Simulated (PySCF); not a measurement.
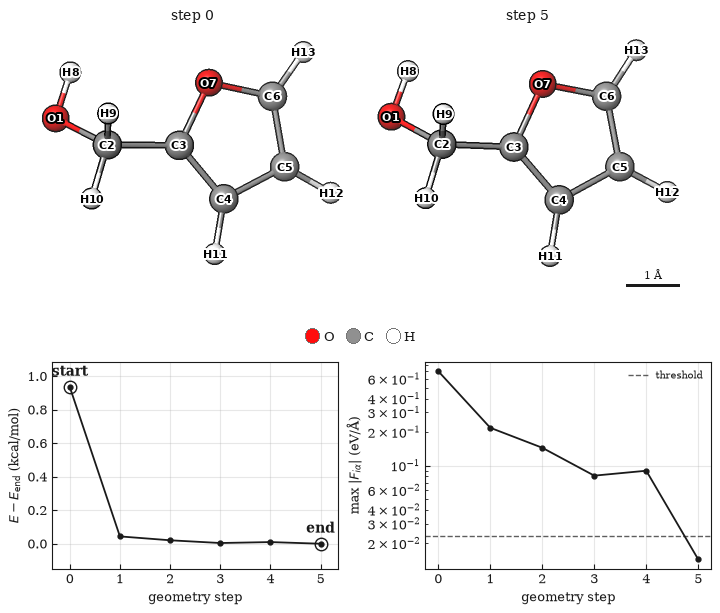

First and last geometry of a relaxation of C5H6O2, with the history of the run. The picture is a ball-and-stick view, seen from a free direction.

The start comes from GFN2-xTB.

Level of theory: PBE0-D3(BJ)/def2-SVP geometry optimisation, gas phase in PySCF. 

Q: Did the run converge, and what did it change?

A: It converged. The energy falls by 0.94 kcal/mol in 5 geometry steps. The largest force component goes from 0.7 to 0.014 eV/Å. The largest move after the best rigid fit is that of H8, 0.055 Å. Largest moves by element: H 0.055 Å, O 0.037 Å, C 0.034 Å. Some distances before and after: C4–H11 1.070 → 1.088 Å, C4–C5 1.417 → 1.431 Å, C2–C3 1.496 → 1.487 Å, C2–H10 1.091 → 1.099 Å. Bond angles that change, for instance: C2–C3–C4 132.3° → 134.6°, C2–C3–O7 117.8° → 115.7°.

Timing: the PBE0-D3(BJ)/def2-SVP geometry optimisation behind this (13 atoms in its input) took 33 s (wall time) on one thread (processor not recorded).
